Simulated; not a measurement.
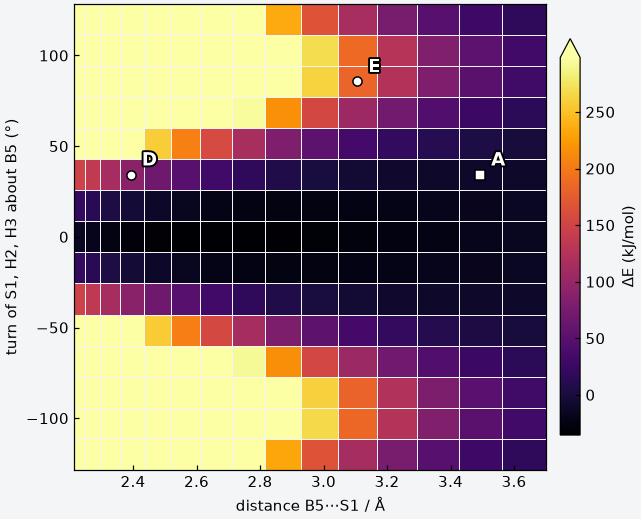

The pair H₂S···BF₃. The turn is about an axis along (0.29, −0.92, −0.25) in the frame of the relaxed pair, normal to the line between the partners. The first coordinate is: distance B5···S1; the second: turn of S1, H2, H3 about B5. The scan uses a 15 × 15 grid. Points are written as (first, second). Energies are in kJ/mol, from the two partners far apart, frozen as in the relaxed pair, each in its own basis (no counterpoise correction). Energies and slopes of some neighbouring points disagree (a jump in structure or state, or too coarse a mesh). All numbers below come from an electronic-structure code, RKS PBE0-D4/def2-SVPD.

The picture shows one coloured cell a grid point, one colour for all values above the top of the scale, lettered points.

Is A the lowest point of the computed grid?

No. A lies 25 kJ/mol above the lowest grid point, which is at (2.659 Å, 0.0°).

Rank the lettered points by energy, lowest first.

A (−10 kJ/mol), D (91 kJ/mol), E (183 kJ/mol).

Cost: a run of the calculation behind this (7 atoms in its input) needed 13 min on one thread of Intel Xeon 6975P-C (Granite Rapids). Launch command: `dft run input.yaml --threads 1 --pin off --max-ram 2560MiB --backend cpu --events-out ev --progress --plain --runs-dir out`. The host was shared, and the program was a development build.
